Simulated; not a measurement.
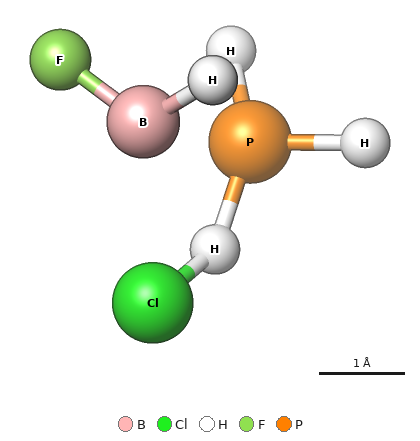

*The starting structure (ball-and-stick view, seen at a tilt).*

Geometry relaxation, with input and output: BPH4ClF (part 1 of 2)

- system: BPH4ClF
- method: RKS BHLYP-D4/6-31G*

The input holds or restrains some coordinates. It belongs to a series of runs on one base structure; here: pulled along the bonds that form and break, towards end A.

**Output**
```
The last accepted step is kept in [file] (removed where the run ends without a failure and the disk answers)
Engine: dft, aarch64-unknown-linux-gnu
Functional definition: BHLYP
  parameter a = 0.5
  exchange = (1 - a)*b88_x + a*exact_x
  correlation = lyp_c
798 factors; integrals over basis functions are off by at most 7.5e-4 eV
mean field evaluation 1: about -25263.3301 eV, gradient 2.5e1 eV
mean field evaluation 2: about -25263.5448 eV, gradient 2.5e1 eV
mean field evaluation 4: about -25264.5003 eV, gradient 7.3e-1 eV
mean field evaluation 8: about -25264.5483 eV, gradient 4.8e-2 eV
mean field evaluation 16: about -25264.5483 eV, gradient 2.0e-5 eV
mean field -25264.54830386 eV, -928.4550252409 hartree, gradient 2.1e-5 eV, S^2 0.000000; 0 other end points of the search recorded, 0 dependent functions left out
the calculation of the forces begins
reference -25264.54845645 eV, -928.4550308486 hartree; 25, 25 occupied and 51, 51 virtual orbitals, 798 factors
relax step   1: F+E_penalty+E_count = -25264.77483654 eV  Δ(F+E_penalty+E_count) = +0.000e0 eV  max|allowed force component| = 7.378e0 eV/Å  E_restraint = 36.62563427 eV  max|allowed force component, restraints' pulls added| = 4.273e1 eV/Å  Δτ_max = 0.0000 Å  (27 SCF iters, accepted)
  distance B 0 - P 4 = 2.2100 Å
  distance H 7 - Cl 1 = 1.3417 Å
  distance B 0 - Cl 1 = 2.2100 Å
  distance H 7 - P 4 = 1.3965 Å
these checks for a lower state are left out or cut short: starts, cluster_reference, orbital_swaps, neighbouring_geometries, increment
798 factors; integrals over basis functions are off by at most 6.4e-4 eV
mean field -25265.49345395 eV, -928.4897588663 hartree, gradient 2.1e-5 eV, S^2 0.000000; 0 other end points of the search recorded, 0 dependent functions left out
the calculation of the forces begins
reference -25265.49361240 eV, -928.4897646890 hartree; 25, 25 occupied and 51, 51 virtual orbitals, 798 factors
relax step   2: F+E_penalty+E_count = -25265.71235340 eV  Δ(F+E_penalty+E_count) = -9.375e-1 eV  max|allowed force component| = 3.627e0 eV/Å  E_restraint = 19.71784636 eV  max|allowed force component, restraints' pulls added| = 2.953e1 eV/Å  Δτ_max = 0.1959 Å  (34 SCF iters, accepted)
  distance B 0 - P 4 = 2.4718 Å
  distance H 7 - Cl 1 = 1.6655 Å
  distance B 0 - Cl 1 = 2.1568 Å
  distance H 7 - P 4 = 1.3890 Å
these checks for a lower state are left out or cut short: starts, cluster_reference, orbital_swaps, neighbouring_geometries, increment
798 factors; integrals over basis functions are off by at most 6.5e-4 eV
mean field evaluation 32: about -25266.0073 eV, gradient 3.6e-5 eV
mean field -25266.00734028 eV, -928.5086438403 hartree, gradient 3.6e-5 eV, S^2 0.000000; 0 other end points of the search recorded, 0 dependent functions left out
the calculation of the forces begins
reference -25266.00749737 eV, -928.5086496134 hartree; 25, 25 occupied and 51, 51 virtual orbitals, 798 factors
relax step   3: F+E_penalty+E_count = -25266.21918687 eV  Δ(F+E_penalty+E_count) = -5.068e-1 eV  max|allowed force component| = 2.816e0 eV/Å  E_restraint = 8.20426637 eV  max|allowed force component, restraints' pulls added| = 1.821e1 eV/Å  Δτ_max = 0.1949 Å  (30 SCF iters, accepted)
  distance B 0 - P 4 = 2.6867 Å
  distance H 7 - Cl 1 = 2.0026 Å
  distance B 0 - Cl 1 = 2.0633 Å
  distance H 7 - P 4 = 1.3529 Å
these checks for a lower state are left out or cut short: starts, cluster_reference, orbital_swaps, neighbouring_geometries, increment
798 factors; integrals over basis functions are off by at most 7.2e-4 eV
mean field -25266.58130166 eV, -928.5297365322 hartree, gradient 1.6e-5 eV, S^2 0.000000; 0 other end points of the search recorded, 0 dependent functions left out
the calculation of the forces begins
reference -25266.58145515 eV, -928.5297421728 hartree; 25, 25 occupied and 51, 51 virtual orbitals, 798 factors
relax step   4: F+E_penalty+E_count = -25266.78732792 eV  Δ(F+E_penalty+E_count) = -5.681e-1 eV  max|allowed force component| = 2.608e0 eV/Å  E_restraint = 1.93288075 eV  max|allowed force component, restraints' pulls added| = 8.538e0 eV/Å  Δτ_max = 0.1930 Å  (31 SCF iters, accepted)
  distance B 0 - P 4 = 2.8920 Å
  distance H 7 - Cl 1 = 2.3062 Å
  distance B 0 - Cl 1 = 1.9456 Å
  distance H 7 - P 4 = 1.3536 Å
these checks for a lower state are left out or cut short: starts, cluster_reference, orbital_swaps, neighbouring_geometries, increment
799 factors; integrals over basis functions are off by at most 8.4e-4 eV
mean field -25267.61618122 eV, -928.5677676545 hartree, gradient 1.5e-5 eV, S^2 0.000000; 0 other end points of the search recorded, 0 dependent functions left out
the calculation of the forces begins
reference -25267.61633552 eV, -928.5677733247 hartree; 25, 25 occupied and 51, 51 virtual orbitals, 799 factors
relax step   5: F+E_penalty+E_count = -25267.81223488 eV  Δ(F+E_penalty+E_count) = -1.025e0 eV  max|allowed force component| = 1.744e0 eV/Å  E_restraint = 0.03213094 eV  max|allowed force component, restraints' pulls added| = 2.924e0 eV/Å  Δτ_max = 0.1959 Å  (30 SCF iters, accepted)
  distance B 0 - P 4 = 3.0781 Å
  distance H 7 - Cl 1 = 2.5530 Å
  distance B 0 - Cl 1 = 1.8350 Å
  distance H 7 - P 4 = 1.4056 Å
these checks for a lower state are left out or cut short: starts, cluster_reference, orbital_swaps, neighbouring_geometries, increment
799 factors; integrals over basis functions are off by at most 7.5e-4 eV
mean field -25268.53290332 eV, -928.6014565704 hartree, gradient 1.4e-5 eV, S^2 0.000000; 0 other end points of the search recorded, 0 dependent functions left out
the calculation of the forces begins
reference -25268.53305903 eV, -928.6014622923 hartree; 25, 25 occupied and 51, 51 virtual orbitals, 799 factors
relax step   6: F+E_penalty+E_count = -25268.72339023 eV  Δ(F+E_penalty+E_count) = -9.112e-1 eV  max|allowed force component| = 1.893e0 eV/Å  E_restraint = 0.07372981 eV  max|allowed force component, restraints' pulls added| = 1.483e0 eV/Å  Δτ_max = 0.1946 Å  (28 SCF iters, accepted)
  distance B 0 - P 4 = 3.1303 Å
  distance H 7 - Cl 1 = 2.6101 Å
  distance B 0 - Cl 1 = 1.8062 Å
  distance H 7 - P 4 = 1.4197 Å
these checks for a lower state are left out or cut short: starts, cluster_reference, orbital_swaps, neighbouring_geometries, increment
799 factors; integrals over basis functions are off by at most 6.9e-4 eV
mean field -25268.93573918 eV, -928.6162605150 hartree, gradient 1.9e-5 eV, S^2 0.000000; 0 other end points of the search recorded, 0 dependent functions left out
the calculation of the forces begins
reference -25268.93589232 eV, -928.6162661429 hartree; 25, 25 occupied and 51, 51 virtual orbitals, 799 factors
relax step   7: F+E_penalty+E_count = -25269.12567041 eV  Δ(F+E_penalty+E_count) = -4.023e-1 eV  max|allowed force component| = 1.796e0 eV/Å  E_restraint = 0.12520528 eV  max|allowed force component, restraints' pulls added| = 2.395e0 eV/Å  Δτ_max = 0.1972 Å  (28 SCF iters, accepted)
  distance B 0 - P 4 = 3.1669 Å
  distance H 7 - Cl 1 = 2.6095 Å
  distance B 0 - Cl 1 = 1.8044 Å
  distance H 7 - P 4 = 1.4413 Å
these checks for a lower state are left out or cut short: starts, cluster_reference, orbital_swaps, neighbouring_geometries, increment
799 factors; integrals over basis functions are off by at most 6.9e-4 eV
mean field evaluation 64: about -25269.0370 eV, gradient 2.7e-4 eV
mean field -25269.03700861 eV, -928.6199820980 hartree, gradient 1.6e-5 eV, S^2 0.000000; 0 other end points of the search recorded, 0 dependent functions left out
the calculation of the forces begins
reference -25269.03715903 eV, -928.6199876260 hartree; 25, 25 occupied and 51, 51 virtual orbitals, 799 factors
relax step   8: F+E_penalty+E_count = -25269.23289702 eV  Δ(F+E_penalty+E_count) = -1.072e-1 eV  max|allowed force component| = 1.241e0 eV/Å  E_restraint = 0.02279911 eV  max|allowed force component, restraints' pulls added| = 4.613e-1 eV/Å  Δτ_max = 0.2000 Å  (28 SCF iters, accepted)
  distance B 0 - P 4 = 3.1286 Å
  distance H 7 - Cl 1 = 2.5708 Å
  distance B 0 - Cl 1 = 1.8272 Å
  distance H 7 - P 4 = 1.4099 Å
these checks for a lower state are left out or cut short: starts, cluster_reference, orbital_swaps, neighbouring_geometries, increment
799 factors; integrals over basis functions are off by at most 6.9e-4 eV
mean field -25269.06599891 eV, -928.6210474718 hartree, gradient 8.5e-6 eV, S^2 0.000000; 0 other end points of the search recorded, 0 dependent functions left out
the calculation of the forces begins
reference -25269.06614951 eV, -928.6210530062 hartree; 25, 25 occupied and 51, 51 virtual orbitals, 799 factors
relax step   9: F+E_penalty+E_count = -25269.26128977 eV  Δ(F+E_penalty+E_count) = -2.839e-2 eV  max|allowed force component| = 1.134e0 eV/Å  E_restraint = 0.03064739 eV  max|allowed force component, restraints' pulls added| = 7.273e-2 eV/Å  Δτ_max = 0.0517 Å  (29 SCF iters, accepted)
```

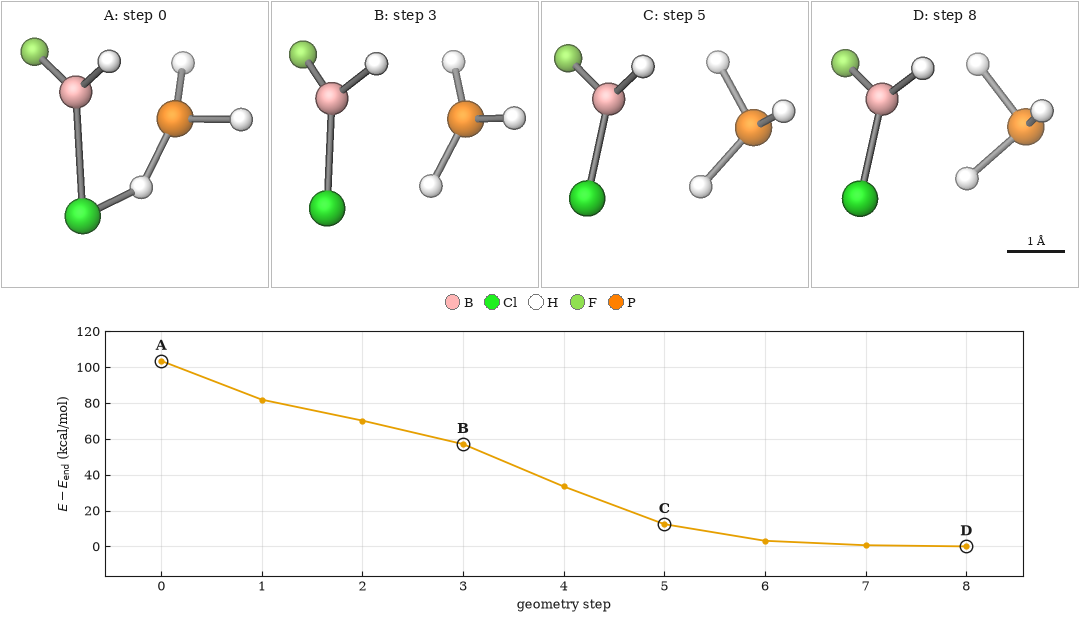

*Frames of the restrained relaxation (ball-and-stick view, seen at a tilt) above the curves, on which the letters mark them (the first geometry is step 0 here and step 1 in the log).*

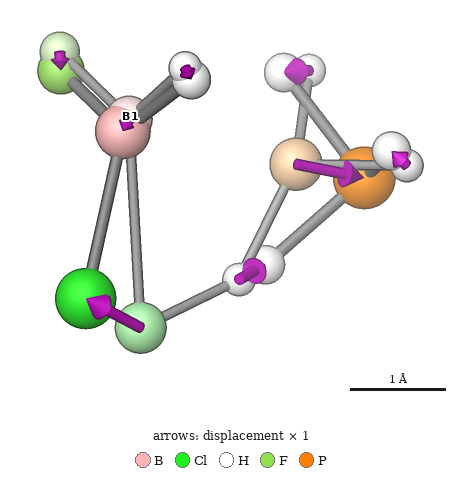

*Start (faint) and end (solid) with the displacements as pink arrows, at true length (ball-and-stick view, seen at a tilt). The two geometries are laid on each other by the best rigid fit.*

The energy falls by 103.5 kcal/mol in 8 geometry steps. The largest force component goes from 7.4 to 1.1 eV/Å. The atom that moves furthest after the best rigid fit is P5 (0.86 Å). Largest moves by element: P 0.86 Å, Cl 0.84 Å, H 0.60 Å, F 0.21 Å, B 0.15 Å. Among the contacts that change: Cl2–H8 1.342 → 2.578 Å, B1–Cl2 2.210 → 1.819 Å, P5–H8 1.397 → 1.414 Å, B1–F4 1.320 → 1.303 Å. Bonds break: Cl2–H8 (1.34 → 2.58 Å). Among the angles that change: H6–P5–H8 144.9° → 95.1°, H6–P5–H7 109.4° → 94.6°, H7–P5–H8 101.9° → 95.1°. (Atoms are counted from 1 in the order of the input.)

```
  distance B 0 - P 4 = 3.1271 Å
  distance H 7 - Cl 1 = 2.5780 Å
  distance B 0 - Cl 1 = 1.8194 Å
  distance H 7 - P 4 = 1.4139 Å
799 factors; integrals over basis functions are off by at most 6.9e-4 eV
mean field -25269.06599891 eV, -928.6210474718 hartree, gradient 8.5e-6 eV, S^2 0.000000; 1 other end points of the search recorded, 0 dependent functions left out
the calculation of the forces begins
reference -25269.06614951 eV, -928.6210530062 hartree; 25, 25 occupied and 51, 51 virtual orbitals, 799 factors
Total energy: -25269.26144037 eV, -928.6282298129 hartree
Atom 0 at    -0.006065     0.094189     0.111893 Å, force    -0.048314     0.925329     1.043854 eV/Å
Atom 1 at     0.035712     0.745174     1.810337 Å, force     0.009812    -0.188403    -1.133992 eV/Å
Atom 2 at     1.002159    -0.076456    -0.470561 Å, force    -0.045901    -0.025527     0.019588 eV/Å
Atom 3 at    -1.172776    -0.030659    -0.454411 Å, force     0.072727    -0.036315     0.000720 eV/Å
Atom 4 at     0.201336    -2.915730     0.934320 Å, force    -0.041620    -0.319826     0.192758 eV/Å
Atom 5 at    -0.511612    -2.475099    -0.194606 Å, force    -0.019848    -0.024173     0.001648 eV/Å
Atom 6 at     1.424186    -2.353778     0.522186 Å, force     0.006016     0.018114     0.034811 eV/Å
Atom 7 at    -0.170339    -1.823942     1.752242 Å, force     0.067128    -0.349199    -0.159385 eV/Å
Dipole moment:     0.138255    -0.003486    -0.240037 e Å
```

Time and hardware: a run of the BHLYP-D4/6-31G* relaxation behind this (8 atoms in its input) took 19 s of wall time on 2 threads of Arm Neoverse V1, with a peak memory of 0.15 GiB. Command: `dft run input.yaml --threads 2 --pin off --max-ram 3072MiB --backend cpu --events-out ev --progress --plain --runs-dir out`. The host was shared, so the time is rough. The program was a development build.
